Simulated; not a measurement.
# Geometry relaxation of Cs8Ca8F24N (charge +1) (part 1 of 2)

The run: geometry relaxation of Cs8Ca8F24N (defect cell, 41 atoms in the cell, total charge +1). Method and program: DFT, PBEsol, PAW, plane waves.

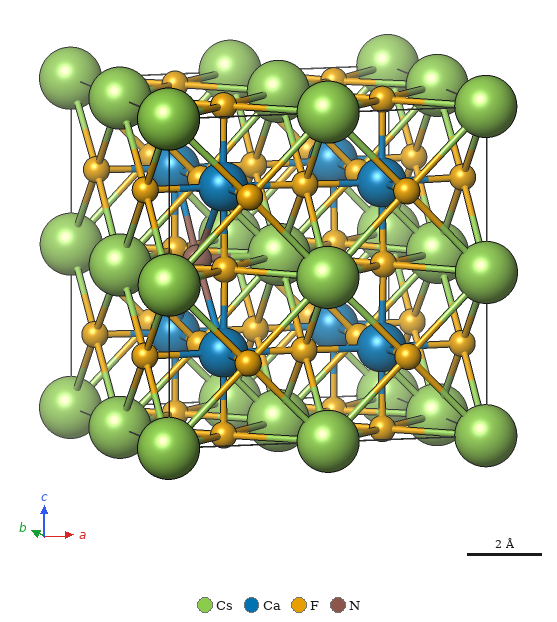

*The input geometry (ball-and-stick view of the cell of the calculation, seen slightly off an axis).*

## The input
```yaml
crystal:
  lattice:
    - [8.988828, 0.000000, 0.000000]
    - [0.000000, 8.988828, 0.000000]
    - [0.000000, 0.000000, 8.988828]
  atoms:
    - { symbol: Cs, position: [0.997428, 0.000699, 0.999725] }
    - { symbol: Cs, position: [0.999633, 0.000862, 0.495508] }
    - { symbol: Cs, position: [0.999065, 0.502379, 0.001176] }
    - { symbol: Cs, position: [0.999061, 0.499369, 0.494523] }
    - { symbol: Cs, position: [0.500279, 0.999409, 0.001868] }
    - { symbol: Cs, position: [0.500727, 0.004193, 0.499114] }
    - { symbol: Cs, position: [0.498877, 0.504173, 0.002271] }
    - { symbol: Cs, position: [0.500231, 0.500054, 0.507364] }
    - { symbol: Ca, position: [0.247626, 0.250844, 0.250467] }
    - { symbol: Ca, position: [0.247659, 0.252233, 0.754103] }
    - { symbol: Ca, position: [0.249535, 0.749323, 0.249023] }
    - { symbol: Ca, position: [0.249527, 0.751432, 0.747940] }
    - { symbol: Ca, position: [0.746784, 0.253085, 0.246873] }
    - { symbol: Ca, position: [0.746290, 0.249335, 0.748285] }
    - { symbol: Ca, position: [0.748130, 0.748130, 0.251191] }
    - { symbol: Ca, position: [0.747356, 0.751490, 0.751940] }
    - { symbol: F, position: [0.249658, 0.255036, 0.999247] }
    - { symbol: F, position: [0.251887, 0.250923, 0.502780] }
    - { symbol: F, position: [0.250766, 0.754342, 0.002601] }
    - { symbol: F, position: [0.249697, 0.752662, 0.500876] }
    - { symbol: F, position: [0.749755, 0.254671, 0.999470] }
    - { symbol: F, position: [0.751272, 0.248480, 0.499685] }
    - { symbol: F, position: [0.749270, 0.748197, 0.994484] }
    - { symbol: F, position: [0.751319, 0.744923, 0.502137] }
    - { symbol: F, position: [0.998640, 0.245903, 0.249659] }
    - { symbol: F, position: [0.001616, 0.251302, 0.753571] }
    - { symbol: F, position: [0.996962, 0.750692, 0.252390] }
    - { symbol: F, position: [0.002488, 0.751965, 0.752851] }
    - { symbol: F, position: [0.500965, 0.249156, 0.248380] }
    - { symbol: F, position: [0.503189, 0.247710, 0.751600] }
    - { symbol: F, position: [0.504071, 0.755280, 0.249229] }
    - { symbol: F, position: [0.496808, 0.749062, 0.748149] }
    - { symbol: F, position: [0.248381, 0.000054, 0.249022] }
    - { symbol: F, position: [0.252573, 0.999655, 0.753364] }
    - { symbol: F, position: [0.249929, 0.500791, 0.245378] }
    - { symbol: F, position: [0.252568, 0.498803, 0.746881] }
    - { symbol: F, position: [0.751054, 0.998262, 0.250218] }
    - { symbol: F, position: [0.748048, 0.999942, 0.752870] }
    - { symbol: F, position: [0.750373, 0.498190, 0.248675] }
    - { symbol: F, position: [0.748467, 0.499140, 0.748264] }
    - { symbol: N, position: [0.243369, 0.503868, 0.502064] }
  symmetry: { detect: false }
kpoints:
  mp_grid: { grid: [1, 1, 1], shift: [0.25, 0.25, 0.25] }
hamiltonian:
  xc: pbesol
total_charge: 1
scf:
  occupations: { method: fermi_dirac, width: 0.01 }
relax:
  f_tol: 0.03
  max_steps: 80
  escape_saddle: false
  adjacent_minimum: "off"
output:
  forces: true
  eigenvalues: true
  populations: true
  charged_corrections: { epsilon: 8 }
```

Hardware: 8 threads of AMD EPYC, 14 GiB of memory available, shared host.

Launch command:
```bash
dft run in.yaml --threads 8 --pin off --max-ram 13300MiB --runs-dir r --events-out ev --progress --plain
```

## The program's output
```
Pseudopotentials: kind: paw
Functional definition: PBEsol
  exchange = pbesol_x
  correlation = pbesol_c
Crystal: 41 atoms, lattice volume = 726.289 Å³
Basis set: ecut = 420 eV, 14147 PW (Γ), exchange–correlation on 128×128×128 points (8 copies of the dense FFT grid, shifted against one another)
Bands: 203, of which v1, the nominal top of the filled ones, is band 162 counted from 1 (161 counted from 0)
Symmetry: 1 space group operations
k-points: 1
Non-local potential: Cs, projectors of the file, l = 0: 3, l = 1: 2, l = 2: 2, l = 3: 2
Non-local potential: Ca, projectors of the file, l = 0: 3, l = 1: 2, l = 2: 2
Non-local potential: F, projectors of the file, l = 0: 2, l = 1: 2, l = 2: 1
Non-local potential: N, projectors of the file, l = 0: 2, l = 1: 2, l = 2: 1
PAW form: soft (Blöchl's): semilocal exchange-correlation on the pseudo side does not see the compensation charge
PAW frozen core: Cs, regenerated for the run's functional, and the local potential with it (the file was generated under x = pbe(κ = 0.804, μ = 0.2195149727645171), c = pbe(β = 0.06672455060314922))
PAW frozen core: Ca, regenerated for the run's functional, and the local potential with it (the file was generated under x = pbe(κ = 0.804, μ = 0.2195149727645171), c = pbe(β = 0.06672455060314922))
PAW frozen core: F, regenerated for the run's functional, and the local potential with it (the file was generated under x = pbe(κ = 0.804, μ = 0.2195149727645171), c = pbe(β = 0.06672455060314922))
PAW frozen core: N, regenerated for the run's functional, and the local potential with it (the file was generated under x = pbe(κ = 0.804, μ = 0.2195149727645171), c = pbe(β = 0.06672455060314922))
PAW one-centre angular grid: Cs, 194 points (default); XC on 64 Gauss nodes
PAW one-centre angular grid: Ca, 110 points (default); XC on 64 Gauss nodes
PAW one-centre angular grid: F, 110 points (default); XC on 64 Gauss nodes
PAW one-centre angular grid: N, 110 points (default); XC on 64 Gauss nodes
Initial density: superposition of atomic densities (neutral atoms scaled as one to the charged cell's electrons: chi_scale 0, normalization atom), corrected by the library's trained network
Initial wavefunctions: pseudopotential atomic-orbital guess
Functional: x = pbesol(κ = 0.804, μ = 0.12345679012345678), c = pbesol(β = 0.046)
SCF iter   1: F=—  HF=-78694.557236 eV  |F-HF|=—  |Δ(HF+E_count)|=         —  Δρ=2.08e-2  dr2=6.53e0  ethr=1.77e-3  ⟨swp⟩=11.0  Hψ=1147  notcnv=0
preconditioner: auto → LDOS  [metal: Δε(μ)=0.014 eV  Ē_g=16.365 eV  σ=0.010 eV  W_gap=0.34  n_scr=170 (ndim 8)  ℏωp=24.2 eV  f_vac=0.027  D(μ)=88.61/eV (n_scr^D=1308)  β→1.0]
SCF iter   2: F=—  HF=-78694.006761 eV  |F-HF|=—  |Δ(HF+E_count)|=   5.50e-1  Δρ=4.31e-2  dr2=8.95e0  ethr=1.77e-3  ⟨swp⟩=3.0  Hψ=348  notcnv=0  defer=32
SCF iter   3: F=—  HF=-78693.623106 eV  |F-HF|=—  |Δ(HF+E_count)|=   3.84e-1  Δρ=2.97e-2  dr2=5.23e0  ethr=1.77e-3  ⟨swp⟩=2.0  Hψ=235  notcnv=0  defer=32
SCF iter   4: F=—  HF=-78693.395748 eV  |F-HF|=—  |Δ(HF+E_count)|=   2.27e-1  Δρ=2.84e-2  dr2=4.09e0  ethr=1.61e-3  ⟨swp⟩=2.0  Hψ=174  notcnv=0  defer=32
SCF iter   5: F=—  HF=-78693.014093 eV  |F-HF|=—  |Δ(HF+E_count)|=   3.82e-1  Δρ=3.92e-2  dr2=5.75e0  ethr=1.26e-3  ⟨swp⟩=3.0  Hψ=346  notcnv=0  defer=33
SCF iter   6: F=—  HF=-78692.973757 eV  |F-HF|=—  |Δ(HF+E_count)|=   4.03e-2  Δρ=2.62e-2  dr2=1.77e0  ethr=1.26e-3  ⟨swp⟩=2.0  Hψ=340  notcnv=0  defer=33
SCF iter   7: F=—  HF=-78692.860663 eV  |F-HF|=—  |Δ(HF+E_count)|=   1.13e-1  Δρ=2.07e-2  dr2=1.40e0  ethr=5.46e-4  ⟨swp⟩=3.0  Hψ=278  notcnv=0  defer=33
SCF iter   8: F=—  HF=-78692.826629 eV  |F-HF|=—  |Δ(HF+E_count)|=   3.40e-2  Δρ=2.29e-2  dr2=1.63e0  ethr=4.33e-4  ⟨swp⟩=2.0  Hψ=237  notcnv=0  defer=33
SCF iter   9: F=—  HF=-78692.795705 eV  |F-HF|=—  |Δ(HF+E_count)|=   3.09e-2  Δρ=9.15e-3  dr2=1.82e-1  ethr=4.33e-4  ⟨swp⟩=1.0  Hψ=170  notcnv=0  defer=33
SCF iter  10: F=—  HF=-78692.796206 eV  |F-HF|=—  |Δ(HF+E_count)|=   5.01e-4  Δρ=1.14e-2  dr2=4.33e-1  ethr=5.61e-5  ⟨swp⟩=2.0  Hψ=176  notcnv=0  defer=33  recentre
SCF iter  11: F=—  HF=-78692.797829 eV  |F-HF|=—  |Δ(HF+E_count)|=   1.62e-3  Δρ=1.20e-2  dr2=3.03e-1  ethr=5.61e-5  ⟨swp⟩=2.0  Hψ=171  notcnv=0  defer=33
SCF iter  12: F=—  HF=-78692.789829 eV  |F-HF|=—  |Δ(HF+E_count)|=   8.00e-3  Δρ=6.96e-3  dr2=1.18e-1  ethr=5.61e-5  ⟨swp⟩=1.0  Hψ=170  notcnv=0  defer=33
SCF iter  13: F=—  HF=-78692.786406 eV  |F-HF|=—  |Δ(HF+E_count)|=   3.42e-3  Δρ=3.56e-3  dr2=4.30e-2  ethr=3.63e-5  ⟨swp⟩=2.0  Hψ=171  notcnv=0  defer=33
SCF iter  14: F=—  HF=-78692.785819 eV  |F-HF|=—  |Δ(HF+E_count)|=   5.87e-4  Δρ=6.40e-3  dr2=1.13e-1  ethr=1.33e-5  ⟨swp⟩=5.0  Hψ=283  notcnv=0  defer=33  recentre
SCF iter  15: F=—  HF=-78692.784127 eV  |F-HF|=—  |Δ(HF+E_count)|=   1.69e-3  Δρ=1.71e-3  dr2=8.43e-3  ethr=1.33e-5  ⟨swp⟩=1.0  Hψ=170  notcnv=0  defer=33
SCF iter  16: F=—  HF=-78692.780161 eV  |F-HF|=—  |Δ(HF+E_count)|=   3.97e-3  Δρ=1.49e-3  dr2=7.32e-3  ethr=2.60e-6  ⟨swp⟩=2.0  Hψ=205  notcnv=0  defer=33
SCF iter  17: F=—  HF=-78692.780056 eV  |F-HF|=—  |Δ(HF+E_count)|=   1.05e-4  Δρ=5.89e-4  dr2=1.05e-3  ethr=2.26e-6  ⟨swp⟩=1.0  Hψ=170  notcnv=0  defer=33
SCF iter  18: F=—  HF=-78692.780052 eV  |F-HF|=—  |Δ(HF+E_count)|=   4.17e-6  Δρ=3.16e-4  dr2=4.44e-4  ethr=3.24e-7  ⟨swp⟩=2.0  Hψ=171  notcnv=0  defer=33
SCF iter  19: F=—  HF=-78692.780095 eV  |F-HF|=—  |Δ(HF+E_count)|=   4.37e-5  Δρ=2.37e-4  dr2=3.31e-4  ethr=1.37e-7  ⟨swp⟩=2.0  Hψ=172  notcnv=0  defer=33
SCF iter  20: F=—  HF=-78692.780095 eV  |F-HF|=—  |Δ(HF+E_count)|=   3.90e-7  Δρ=2.84e-4  dr2=2.51e-4  ethr=1.02e-7  ⟨swp⟩=2.0  Hψ=269  notcnv=0  defer=33
relax step   1: F+E_penalty+E_count = -78692.78006315 eV  Δ(F+E_penalty+E_count) = +0.000e0 eV  max|allowed force component| = 1.437e0 eV/Å  Δτ_max = 0.0000 Å  (37 SCF iters, dr2 threshold 2.25e-5 eV, accepted)
Initial density: handed on by an earlier stage of this run
Initial wavefunctions: those handed on with the density
preconditioner: auto → Resta (q_TF=auto, 2.385 Å⁻¹)  ε∞=3.2  [insulator: Δε(μ)=0.530 eV  Ē_g=16.354 eV  σ=0.010 eV  W_gap=1.00  n_scr=170 (ndim 8)  ℏωp=24.2 eV  f_vac=0.024  D(μ)=0.00/eV (n_scr^D=0)  ε∞_Penn≈3.2]
preconditioner: auto → LDOS  [metal: Δε(μ)=0.015 eV  Ē_g=16.322 eV  σ=0.010 eV  W_gap=0.36  n_scr=170 (ndim 8)  ℏωp=24.2 eV  f_vac=0.024  D(μ)=87.16/eV (n_scr^D=1236)  β→1.0]
relax step   2: F+E_penalty+E_count = -78693.40488684 eV  Δ(F+E_penalty+E_count) = -6.248e-1 eV  max|allowed force component| = 1.091e0 eV/Å  Δτ_max = 0.1947 Å  (69 SCF iters, dr2 threshold 1.00e-4 eV, accepted)
preconditioner: auto → Resta (q_TF=auto, 2.385 Å⁻¹)  ε∞=3.2  [insulator: Δε(μ)=0.744 eV  Ē_g=16.388 eV  σ=0.010 eV  W_gap=1.00  n_scr=170 (ndim 8)  ℏωp=24.2 eV  f_vac=0.025  D(μ)=0.00/eV (n_scr^D=0)  ε∞_Penn≈3.2]
relax step   3: F+E_penalty+E_count = -78693.80857643 eV  Δ(F+E_penalty+E_count) = -4.037e-1 eV  max|allowed force component| = 8.459e-1 eV/Å  Δτ_max = 0.1949 Å  (27 SCF iters, dr2 threshold 7.43e-5 eV, accepted)
preconditioner: auto → Resta (q_TF=auto, 2.385 Å⁻¹)  ε∞=3.2  [insulator: Δε(μ)=0.861 eV  Ē_g=16.401 eV  σ=0.010 eV  W_gap=1.00  n_scr=170 (ndim 8)  ℏωp=24.2 eV  f_vac=0.027  D(μ)=0.00/eV (n_scr^D=0)  ε∞_Penn≈3.2]
relax step   4: F+E_penalty+E_count = -78694.44536144 eV  Δ(F+E_penalty+E_count) = -6.368e-1 eV  max|allowed force component| = 1.330e0 eV/Å  Δτ_max = 0.1958 Å  (9 SCF iters, dr2 threshold 1.00e-4 eV, accepted)
preconditioner: auto → Resta (q_TF=auto, 2.385 Å⁻¹)  ε∞=3.2  [insulator: Δε(μ)=1.234 eV  Ē_g=16.401 eV  σ=0.010 eV  W_gap=1.00  n_scr=170 (ndim 8)  ℏωp=24.2 eV  f_vac=0.030  D(μ)=0.00/eV (n_scr^D=0)  ε∞_Penn≈3.2]
relax step   5: F+E_penalty+E_count = -78695.07089427 eV  Δ(F+E_penalty+E_count) = -6.255e-1 eV  max|allowed force component| = 1.867e0 eV/Å  Δτ_max = 0.1944 Å  (6 SCF iters, dr2 threshold 1.00e-4 eV, accepted)
preconditioner: auto → Resta (q_TF=auto, 2.385 Å⁻¹)  ε∞=3.2  [insulator: Δε(μ)=2.178 eV  Ē_g=16.429 eV  σ=0.010 eV  W_gap=1.00  n_scr=170 (ndim 8)  ℏωp=24.2 eV  f_vac=0.030  D(μ)=0.00/eV (n_scr^D=0)  ε∞_Penn≈3.2]
relax step   6: F+E_penalty+E_count = -78695.30042958 eV  Δ(F+E_penalty+E_count) = -2.295e-1 eV  max|allowed force component| = 1.305e0 eV/Å  Δτ_max = 0.1925 Å  (7 SCF iters, dr2 threshold 1.00e-4 eV, accepted)
preconditioner: auto → Resta (q_TF=auto, 2.385 Å⁻¹)  ε∞=3.2  [insulator: Δε(μ)=1.683 eV  Ē_g=16.433 eV  σ=0.010 eV  W_gap=1.00  n_scr=170 (ndim 8)  ℏωp=24.2 eV  f_vac=0.030  D(μ)=0.00/eV (n_scr^D=0)  ε∞_Penn≈3.2]
relax step   7: F+E_penalty+E_count = -78695.56913047 eV  Δ(F+E_penalty+E_count) = -2.687e-1 eV  max|allowed force component| = 2.997e-1 eV/Å  Δτ_max = 0.0887 Å  (6 SCF iters, dr2 threshold 1.00e-4 eV, accepted)
preconditioner: auto → Resta (q_TF=auto, 2.385 Å⁻¹)  ε∞=3.2  [insulator: Δε(μ)=1.601 eV  Ē_g=16.453 eV  σ=0.010 eV  W_gap=1.00  n_scr=170 (ndim 8)  ℏωp=24.2 eV  f_vac=0.029  D(μ)=0.00/eV (n_scr^D=0)  ε∞_Penn≈3.2]
relax step   8: F+E_penalty+E_count = -78695.65615433 eV  Δ(F+E_penalty+E_count) = -8.702e-2 eV  max|allowed force component| = 5.299e-1 eV/Å  Δτ_max = 0.0573 Å  (8 SCF iters, dr2 threshold 5.62e-6 eV, accepted)
preconditioner: auto → Resta (q_TF=auto, 2.385 Å⁻¹)  ε∞=3.1  [insulator: Δε(μ)=2.105 eV  Ē_g=16.501 eV  σ=0.010 eV  W_gap=1.00  n_scr=170 (ndim 8)  ℏωp=24.2 eV  f_vac=0.030  D(μ)=0.00/eV (n_scr^D=0)  ε∞_Penn≈3.1]
relax step   9: F+E_penalty+E_count = -78695.81794695 eV  Δ(F+E_penalty+E_count) = -1.618e-1 eV  max|allowed force component| = 3.862e-1 eV/Å  Δτ_max = 0.2000 Å  (8 SCF iters, dr2 threshold 1.75e-5 eV, accepted)
preconditioner: auto → Resta (q_TF=auto, 2.385 Å⁻¹)  ε∞=3.1  [insulator: Δε(μ)=2.937 eV  Ē_g=16.454 eV  σ=0.010 eV  W_gap=1.00  n_scr=170 (ndim 8)  ℏωp=24.1 eV  f_vac=0.031  D(μ)=0.00/eV (n_scr^D=0)  ε∞_Penn≈3.1]
relax step  10: F+E_penalty+E_count = -78695.91962973 eV  Δ(F+E_penalty+E_count) = -1.017e-1 eV  max|allowed force component| = 6.116e-1 eV/Å  Δτ_max = 0.1822 Å  (7 SCF iters, dr2 threshold 7.92e-5 eV, accepted)
preconditioner: auto → Resta (q_TF=auto, 2.385 Å⁻¹)  ε∞=3.2  [insulator: Δε(μ)=2.796 eV  Ē_g=16.421 eV  σ=0.010 eV  W_gap=1.00  n_scr=170 (ndim 8)  ℏωp=24.1 eV  f_vac=0.029  D(μ)=0.00/eV (n_scr^D=0)  ε∞_Penn≈3.2]
relax step  11: F+E_penalty+E_count = -78695.95569827 eV  Δ(F+E_penalty+E_count) = -3.607e-2 eV  max|allowed force component| = 1.618e-1 eV/Å  Δτ_max = 0.2000 Å  (7 SCF iters, dr2 threshold 1.00e-4 eV, accepted)
preconditioner: auto → Resta (q_TF=auto, 2.385 Å⁻¹)  ε∞=3.2  [insulator: Δε(μ)=2.393 eV  Ē_g=16.351 eV  σ=0.010 eV  W_gap=1.00  n_scr=170 (ndim 8)  ℏωp=24.0 eV  f_vac=0.030  D(μ)=0.00/eV (n_scr^D=0)  ε∞_Penn≈3.2]
relax step  12: F+E_penalty+E_count = -78695.93702203 eV  Δ(F+E_penalty+E_count) = +1.868e-2 eV  max|allowed force component| = 4.638e-1 eV/Å  Δτ_max = 0.1092 Å  (8 SCF iters, dr2 threshold 1.83e-6 eV, rejected (line search))
preconditioner: auto → Resta (q_TF=auto, 2.385 Å⁻¹)  ε∞=3.2  [insulator: Δε(μ)=2.547 eV  Ē_g=16.356 eV  σ=0.010 eV  W_gap=1.00  n_scr=170 (ndim 8)  ℏωp=24.0 eV  f_vac=0.030  D(μ)=0.00/eV (n_scr^D=0)  ε∞_Penn≈3.2]
SCF iter   2: F=—  HF=-78695.978176 eV  |F-HF|=—  |Δ(HF+E_count)|=   5.30e-2  Δρ=4.60e-3  dr2=4.87e-2  ethr=8.68e-5  ⟨swp⟩=3.0  Hψ=398  notcnv=0  defer=36
SCF iter   3: F=—  HF=-78695.971309 eV  |F-HF|=—  |Δ(HF+E_count)|=   6.87e-3  Δρ=2.12e-3  dr2=1.02e-2  ethr=1.50e-5  ⟨swp⟩=3.0  Hψ=331  notcnv=0  defer=36
SCF iter   4: F=—  HF=-78695.970177 eV  |F-HF|=—  |Δ(HF+E_count)|=   1.13e-3  Δρ=4.71e-4  dr2=5.65e-4  ethr=3.16e-6  ⟨swp⟩=3.0  Hψ=328  notcnv=0  defer=36
SCF iter   5: F=—  HF=-78695.970156 eV  |F-HF|=—  |Δ(HF+E_count)|=   2.04e-5  Δρ=9.24e-5  dr2=4.90e-5  ethr=1.74e-7  ⟨swp⟩=2.0  Hψ=388  notcnv=0  defer=36
SCF iter   6: F=—  HF=-78695.967926 eV  |F-HF|=—  |Δ(HF+E_count)|=   2.23e-3  Δρ=6.43e-5  dr2=2.07e-5  ethr=1.51e-8  ⟨swp⟩=2.0  Hψ=329  notcnv=0  defer=36
SCF iter   7: F=—  HF=-78695.967925 eV  |F-HF|=—  |Δ(HF+E_count)|=   1.73e-6  Δρ=1.74e-5  dr2=1.39e-6  ethr=6.39e-9  ⟨swp⟩=2.0  Hψ=321  notcnv=0  defer=36
SCF iter   8: F=—  HF=-78695.967926 eV  |F-HF|=—  |Δ(HF+E_count)|=   9.76e-7  Δρ=8.05e-6  dr2=3.02e-7  ethr=4.28e-10  ⟨swp⟩=2.0  Hψ=321  notcnv=0  defer=36
SCF iter   9: F=-78695.967926 eV  HF=-78695.967926 eV  |F-HF|=1.16e-8  |Δ(HF+E_count)|=   1.47e-8  Δρ=2.14e-6  dr2=2.11e-8  ethr=3.09e-11  ⟨swp⟩=13.0  Hψ=1010  notcnv=0
SCF 13 converged in 9 iterations: F = -78695.967926 eV  dr2 = 2.11e-8
  greatest PAW one-centre occupation: 0.996 electrons in one spin orbital (limit 2), on the Ca atom at site 11 (counted from 0), in its partial waves of l = 0
relax step  13: F+E_penalty+E_count = -78695.96792559 eV  Δ(F+E_penalty+E_count) = -1.223e-2 eV  max|allowed force component| = 9.060e-2 eV/Å  Δτ_max = 0.0546 Å  (9 SCF iters, accepted)
```

Run time: the PBEsol relaxation behind this (41 atoms in its input) took 37 s of wall time on 8 threads of AMD EPYC 9R45. The machine was shared, so the time is rough. The program was a development build.
